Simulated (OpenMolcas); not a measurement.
# [C3H5O2]− (SMILES CCC(=O)[O-]): a chain of runs

Aim: the energy (singlet [C3H5O2]−, HF/ANO-S-MB), then a single-point energy (singlet [C3H5O2]−, CASSCF(2,2)/ANO-S-VDZP), then a single-point energy (singlet [C3H5O2]−, CASPT2(2,2)/ANO-S-VDZP), then the energy (singlet [C3H5O2]−, CASPT2(2,2)/ANO-S-VDZP) of C3H5O2. 

The results are computed with OpenMolcas 26.06.

## Step 1: The system as given

[C3H5O2]−: 10 atoms, total charge -1, spin state singlet. SMILES: `CCC(=O)[O-]`. The coordinates come from a GFN2-xTB relaxation. This is one conformer, not always the lowest.

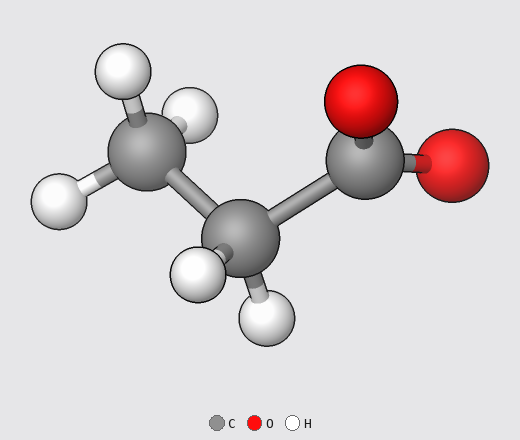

The structure, seen from a chosen angle (carbon grey, oxygen red, hydrogen white).

## Step 2: A single-point energy at HF/ANO-S-MB (run 1)

Contents of step1.inp:

```
&gateway
coord
10
bohr
C     -1.64124604    -1.16830428     0.85734985
C      1.03598566    -0.14658606     0.61028705
C      1.18616219     1.70971081    -1.75043441
O      1.85382133     0.72340606    -3.76573284
O      0.60061165     3.93397515    -1.31717690
H     -2.96104966     0.39376223     1.09305539
H     -2.15865305    -2.19635309    -0.84918623
H     -1.83964838    -2.44600480     2.47469085
H      1.55499894     0.89743094     2.31729556
H      2.36901736    -1.70105587     0.32987059
basis
ANO-S-MB
group
NoSym
&seward
&scf
charge
-1
prorbitals
0
```

Launch:

```console
$ export MOLCAS_MEM=1860
$ pymolcas step1.inp > step1.log
```

Log:

```text
--- Start Module: gateway ---
[...]
--- Stop Module: gateway /rc=_RC_ALL_IS_WELL_ ---
--- Start Module: seward ---
[...]
      Basis functions           30
--- Stop Module: seward /rc=_RC_ALL_IS_WELL_ ---
--- Start Module: scf ---
[...]
       Convergence after  14 Iterations
[...]
::    Total SCF energy                               -265.7849808509
[...]
      Total spin, S                                     0.0000000000
[...]
      Total electronic charge=   40.000000
      Total            charge=   -1.000000
[...]
      Dipole Moment (debye):
      Origin of the operator (angstrom)=    0.3128    0.5372   -0.5745
                   X= -1.3601E+00               Y= -2.9207E+00               Z=  3.2678E+00           Total=  4.5890E+00
      Center of Charge (angstrom)
[...]
--- Stop Module: scf /rc=_RC_ALL_IS_WELL_ ---
[...]
```

It took 2 s on 1 thread of Arm Neoverse V1, shared host; peak memory 0.37 GiB.

## Step 3: A single-point energy at CASSCF(2,2)/ANO-S-VDZP (RICD fitting) (run 2)

Contents of step2.input:

```
* C3H5O2 CASSCF

&gateway
 coord
 10
 bohr
 C     -1.64124604    -1.16830428     0.85734985
 C      1.03598566    -0.14658606     0.61028705
 C      1.18616219     1.70971081    -1.75043441
 O      1.85382133     0.72340606    -3.76573284
 O      0.60061165     3.93397515    -1.31717690
 H     -2.96104966     0.39376223     1.09305539
 H     -2.15865305    -2.19635309    -0.84918623
 H     -1.83964838    -2.44600480     2.47469085
 H      1.55499894     0.89743094     2.31729556
 H      2.36901736    -1.70105587     0.32987059
 basis=ANO-S-MB
 group=NoSym

&seward

&rasscf
 fileorb=$CurrDir/step1.ScfOrb
 spin=1
 nactel=2 0 0
 inactive=19
 ras2=2
 orblisting=Nothing
>>> COPY $Project.RunFile RUNFIL1
>>> COPY $Project.RasOrb INPORB

&gateway
 coord
 10
 bohr
 C     -1.64124604    -1.16830428     0.85734985
 C      1.03598566    -0.14658606     0.61028705
 C      1.18616219     1.70971081    -1.75043441
 O      1.85382133     0.72340606    -3.76573284
 O      0.60061165     3.93397515    -1.31717690
 H     -2.96104966     0.39376223     1.09305539
 H     -2.15865305    -2.19635309    -0.84918623
 H     -1.83964838    -2.44600480     2.47469085
 H      1.55499894     0.89743094     2.31729556
 H      2.36901736    -1.70105587     0.32987059
 basis=ANO-S-VDZP
 group=NoSym
 ricd

&seward
>>> COPY $Project.RunFile RUNFIL2

&expbas

&rasscf
 fileorb=$Project.ExpOrb
 spin=1
 nactel=2 0 0
 inactive=19
 ras2=2
 orblisting=Nothing
 orbappear=Compact
```

Launch:

```console
$ export MOLCAS_MEM=1860
$ pymolcas step2.input > step2.log
```

Log:

```text
--- Start Module: gateway ---
[...]
--- Stop Module: gateway /rc=_RC_ALL_IS_WELL_ ---
[...]
      Basis functions           30
[...]
      Number of active orbitals                  2
[...]
      Spin quantum number                      0.0
[...]
      Active orbitals                            2
[...]
      Number of CSFs                             3
[...]
      Number of root(s) required                 1
[...]
      Convergence after 11 iterations
[...]
      printout of CI-coefficients larger than  0.05 for root  1
      energy=    -265.823157
      conf/sym  11     Coeff  Weight
             1  20   0.97047 0.94181
             3  02  -0.24123 0.05819
      Natural orbitals and occupation numbers for root  1
      sym 1:   1.883620   0.116380
      ************************************************************************************************************************
      *                                                    Final results                                                     *
[...]
::    RASSCF root number  1 Total energy:   -265.82315676
[...]
      Basis functions           95
[...]
--- Start Module: expbas ---
[...]
--- Stop Module: expbas /rc=_RC_ALL_IS_WELL_ ---
--- Start Module: rasscf ---
[...]
      Convergence after 33 iterations
[...]
      Natural orbitals and occupation numbers for root  1
      sym 1:   1.963257   0.036743
      ************************************************************************************************************************
      *                                                    Final results                                                     *
[...]
::    RASSCF root number  1 Total energy:   -266.36170644
[...]
      Total electronic charge=   40.000000
      Total            charge=   -1.000000
[...]
      Dipole Moment (debye):
      Origin of the operator (angstrom)=    0.3128    0.5372   -0.5745
                   X= -1.2775E+00               Y= -3.6575E+00               Z=  3.7662E+00           Total=  5.4031E+00
      Center of Charge (angstrom)
[...]
--- Stop Module: rasscf /rc=_RC_ALL_IS_WELL_ ---
[...]
```

It took 12 s on 1 thread of Arm Neoverse V1, shared host; peak memory 0.37 GiB.

## Step 4: A single-point energy at CASPT2(2,2)/ANO-S-VDZP (RICD fitting, ipea shift 0.25 Eh, pt2 variant SS) (run 3)

Contents of step3.inp:

```
&gateway
 coord
 10
 bohr
 C     -1.64124604    -1.16830428     0.85734985
 C      1.03598566    -0.14658606     0.61028705
 C      1.18616219     1.70971081    -1.75043441
 O      1.85382133     0.72340606    -3.76573284
 O      0.60061165     3.93397515    -1.31717690
 H     -2.96104966     0.39376223     1.09305539
 H     -2.15865305    -2.19635309    -0.84918623
 H     -1.83964838    -2.44600480     2.47469085
 H      1.55499894     0.89743094     2.31729556
 H      2.36901736    -1.70105587     0.32987059
 basis
 ANO-S-VDZP
 group
 NoSym
 ricd

&seward

&rasscf
 fileorb
 $CurrDir/step2.RasOrb
 spin
 1
 nactel
 2 0 0
 inactive
 19
 ras2
 2
 orblisting
 Nothing
 orbappear
 Compact

&caspt2
 imaginary
 0.2
```

Launch:

```console
$ export MOLCAS_MEM=1860
$ pymolcas step3.inp > step3.log
```

Log:

```text
--- Start Module: gateway ---
[...]
--- Stop Module: gateway /rc=_RC_ALL_IS_WELL_ ---
[...]
      Basis functions           95
[...]
--- Start Module: rasscf ---
[...]
      Number of active orbitals                  2
[...]
      Spin quantum number                      0.0
[...]
      Active orbitals                            2
[...]
      Number of CSFs                             3
[...]
      Number of root(s) required                 1
[...]
      Convergence after  4 iterations
[...]
      printout of CI-coefficients larger than  0.05 for root  1
      energy=    -266.361706
      conf/sym  11     Coeff  Weight
             1  20   0.99077 0.98163
             3  02  -0.13555 0.01837
      Natural orbitals and occupation numbers for root  1
      sym 1:   1.963255   0.036745
      ************************************************************************************************************************
      *                                                    Final results                                                     *
[...]
::    RASSCF root number  1 Total energy:   -266.36170645
[...]
      Total electronic charge=   40.000000
      Total            charge=   -1.000000
[...]
      Dipole Moment (debye):
      Origin of the operator (angstrom)=    0.3128    0.5372   -0.5745
                   X= -1.2775E+00               Y= -3.6575E+00               Z=  3.7663E+00           Total=  5.4031E+00
      Center of Charge (angstrom)
[...]
--- Stop Module: rasscf /rc=_RC_ALL_IS_WELL_ ---
[...]
--- Start Module: caspt2 ---
[...]
      E2 (Variational):          -0.7673395446
      Total energy:            -267.1290459938
[...]
      Reference weight:           0.80466
[...]
::    CASPT2 Root  1     Total energy:   -267.12904599
[...]
--- Stop Module: caspt2 /rc=_RC_ALL_IS_WELL_ ---
[...]
```

It took 5.7 s on 1 thread of Arm Neoverse V1, shared host; peak memory 0.11 GiB.

## Step 5: The distorted shape: a single-point energy at CASPT2(2,2)/ANO-S-VDZP (RICD fitting, ipea shift 0.25 Eh, pt2 variant SS) (run 4)

Contents of step4.inp:

```
&GATEWAY
  Coord
  10
  angstrom
  C       -0.791038      -0.912523       0.396368
  C        0.625692      -0.371853       0.265628
  C        0.705162       0.610457      -0.983612
  O        1.058472       0.088527      -2.050062
  O        0.317830       2.081770      -0.697020
  H       -1.489448      -0.085913       0.521098
  H       -1.064838      -1.456543      -0.506692
  H       -0.896028      -1.588653       1.252228
  H        0.900342       0.180617       1.168938
  H        1.331102      -1.194443       0.117238
  Basis=ANO-S-VDZP
  Group=NoSym
  RICD

&SEWARD

&RASSCF
  FileOrb=$CurrDir/step2.RasOrb
  Spin=1
  Nactel=2 0 0
  Inactive=19
  Ras2=2
  OrbListing=Nothing
  OrbAppear=Compact

&CASPT2
  Imaginary=0.2
```

Launch:

```console
$ export MOLCAS_MEM=1860
$ pymolcas step4.inp > step4.log
```

Log:

```text
--- Start Module: gateway ---
[...]
--- Stop Module: gateway /rc=_RC_ALL_IS_WELL_ ---
[...]
      Basis functions           95
[...]
--- Start Module: rasscf ---
[...]
      Number of active orbitals                  2
[...]
      Spin quantum number                      0.0
[...]
      Active orbitals                            2
[...]
      Number of CSFs                             3
[...]
      Number of root(s) required                 1
[...]
      Convergence after 23 iterations
[...]
      printout of CI-coefficients larger than  0.05 for root  1
      energy=    -266.298094
      conf/sym  11     Coeff  Weight
             1  20   0.98700 0.97418
             3  02  -0.16069 0.02582
      Natural orbitals and occupation numbers for root  1
      sym 1:   1.948357   0.051643
      ************************************************************************************************************************
      *                                                    Final results                                                     *
[...]
::    RASSCF root number  1 Total energy:   -266.29809390
[...]
      Total electronic charge=   40.000000
      Total            charge=   -1.000000
[...]
      Dipole Moment (debye):
      Origin of the operator (angstrom)=    0.3733    0.3074   -0.6193
                   X= -7.3079E-01               Y= -5.9540E+00               Z=  3.1547E+00           Total=  6.7777E+00
      Center of Charge (angstrom)
[...]
--- Stop Module: rasscf /rc=_RC_ALL_IS_WELL_ ---
[...]
--- Start Module: caspt2 ---
[...]
      E2 (Variational):          -0.7849315475
      Total energy:            -267.0830254425
[...]
      Reference weight:           0.79150
[...]
::    CASPT2 Root  1     Total energy:   -267.08302544
[...]
--- Stop Module: caspt2 /rc=_RC_ALL_IS_WELL_ ---
[...]
```

Run time: 9.9 s. Hardware: 1 thread of Arm Neoverse V1, shared host; peak memory 0.11 GiB.

## Step 6: Overview of the runs

| run | level | integral approximation | active rule | partner | energy (Eh) | wall time |
| --- | --- | --- | --- | --- | --- | --- |
| 1 | HF/ANO-S-MB | none | – | base | -265.784981 | 2 s |
| 2 | CASSCF(2,2)/ANO-S-VDZP (RICD fitting) | RICD | frontier window | base | -266.361706 | 12 s |
| 3 | CASPT2(2,2)/ANO-S-VDZP (RICD fitting, ipea shift 0.25 Eh, pt2 variant SS) | RICD | frontier window | base | -267.129046 | 5.7 s |
| 4 | CASPT2(2,2)/ANO-S-VDZP (RICD fitting, ipea shift 0.25 Eh, pt2 variant SS) | RICD | frontier window | C3–O5 1.55 Å | -267.083025 | 9.9 s |

## Step 7: What came out

| quantity | value |
| --- | --- |
| distorted shape: total energy | -267.08303 Eh |
| energy change with the C3–O5 bond stretched from 1.239 to 1.548 Å | 1.252 eV |

**Reading.** With the C3–O5 bond stretched from 1.239 to 1.548 Å the energy rises by 1.25 eV (121 kJ/mol). The first shape isn't relaxed at this level, so the change isn't measured from a minimum. In run 1 the basis is minimal, so the values are rough. All runs together took 30 s, the longest 12 s.
